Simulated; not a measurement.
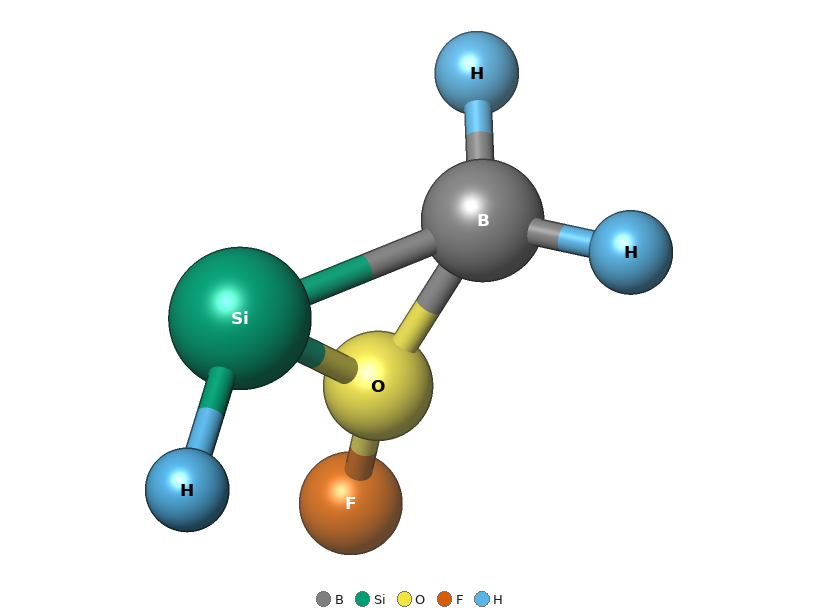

The picture shows the input geometry.

Input:

```yaml
crystal:
  periodic: [false, false, false]
  atoms:
    - {symbol: B, position_ang: [-0.780154, 0.758508, 0.141840]}
    - {symbol: Si, position_ang: [0.620242, -0.636535, 0.168531]}
    - {symbol: O, position_ang: [0.149581, 0.450803, -0.994509]}
    - {symbol: F, position_ang: [0.469831, 0.547756, -2.209268]}
    - {symbol: H, position_ang: [-1.934230, 0.374878, 0.033653]}
    - {symbol: H, position_ang: [-0.627027, 1.822007, 0.721921]}
    - {symbol: H, position_ang: [2.125693, -0.588707, 0.301063]}
basis:
  gaussian: {orbitals: def2-SVPD}
total_charge: -1
hamiltonian: {xc: pbe, dispersion: d4}
relax: {f_tol: 0.03, max_steps: 250}
```

It was started with:

```sh
dft run in.yaml --threads 2 --pin off --events-out ev --progress --plain --max-ram 4352MiB
```

Output (its end):

```
949 factors; their error is unknown
mean field -13354.04075996 eV, -490.7519462345 hartree, gradient 1.4e-5 eV, S^2 0.000000; 1 other end points of the search recorded, 0 dependent functions left out
the calculation of the forces begins
reference -13354.04080767 eV, -490.7519479879 hartree; 20, 20 occupied and 94, 94 virtual orbitals, 949 factors
Total energy: -13354.18192145 eV, -490.7571338237 hartree
Atom 0 at    -0.989070     1.145001     0.337059 Å, force    -0.009545     0.001669     0.001669 eV/Å
Atom 1 at     0.724312    -0.884224    -0.660985 Å, force     0.002361     0.003697    -0.005475 eV/Å
Atom 2 at     0.251650     0.745193     0.070708 Å, force     0.009505    -0.002954    -0.001014 eV/Å
Atom 3 at     0.947116    -0.289519    -2.288214 Å, force    -0.000490    -0.002642     0.000392 eV/Å
Atom 4 at    -1.974678     0.430867     0.135260 Å, force    -0.001229     0.000959     0.001941 eV/Å
Atom 5 at    -1.166033     2.274665     0.810755 Å, force    -0.000291     0.000303    -0.000140 eV/Å
Atom 6 at     2.230639    -0.693272    -0.241353 Å, force    -0.000311    -0.001031     0.002627 eV/Å
Dipole moment:    -0.023375     0.195536     0.027026 e Å
```

Timing: the run behind this (7 atoms in its input) needed 44 s (wall time) on 2 threads of Arm Neoverse V2. The host was shared, so the time is rough. The program was a development build.
